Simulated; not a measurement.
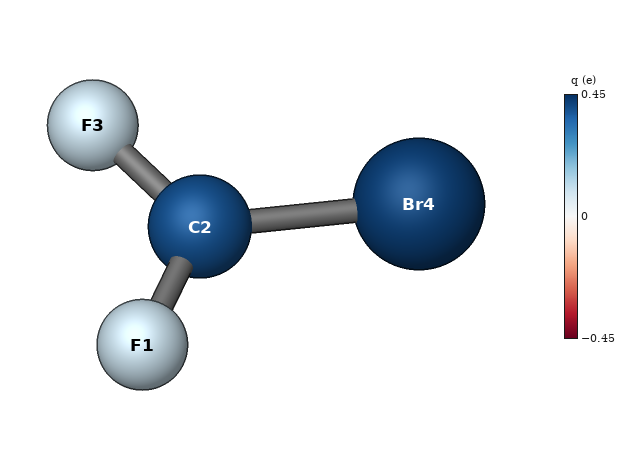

Atoms are coloured by their Mulliken charges. Charge +1, singlet. Computed geometry: PBE-D4/def2-SVP optimisation. No frequency run is at hand to confirm it as a minimum. Method: RKS PBE-D4/def2-SVP.

Give the Mulliken charges atom by atom.

```json
{"atom": "F1", "value (e)": "0.10"}
{"atom": "C2", "value (e)": "0.39"}
{"atom": "F3", "value (e)": "0.10"}
{"atom": "Br4", "value (e)": "0.42"}
```

Mulliken values depend strongly on the basis set and can even reverse the polarity of a bond.

Run time: a run of the calculation behind this (4 atoms in its input) took 7.5 s on 2 threads of Arm Neoverse V2. The host was shared, so the time is rough. The program was a development build.
